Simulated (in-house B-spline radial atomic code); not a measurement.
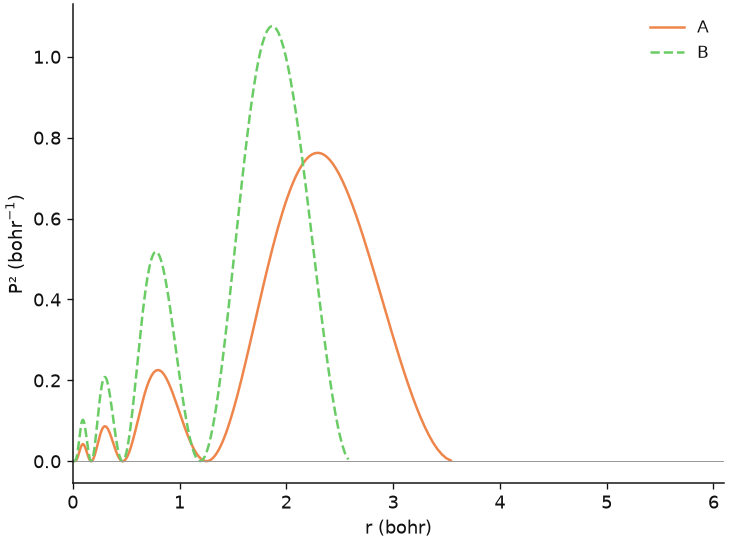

The Rn⁺ ion in [Kr] 4d10 4f14 5s2 5p5 5d10 6s2 6p5 6d1 was computed in two surroundings: the hard spherical wall at 2.61 bohr; the hard spherical wall at 3.58 bohr. Method: non-relativistic LDA (Slater, VWN5), spherical fractional occupations, point nucleus, hard spherical wall, basis-set limit; computed with an in-house B-spline radial code.

The plot shows P² of the 6d orbital in both runs.

### Which curve belongs to which run?

A is the hard spherical wall at 3.58 bohr (⟨r⟩ = 2.18 bohr, eigenvalue 10.6 eV); B is the hard spherical wall at 2.61 bohr (⟨r⟩ = 1.62 bohr, eigenvalue 52.6 eV). The tighter surroundings squeeze the orbital.

Timing: two timed runs behind this needed 0.15 s of wall time each, on one thread (processor not recorded).
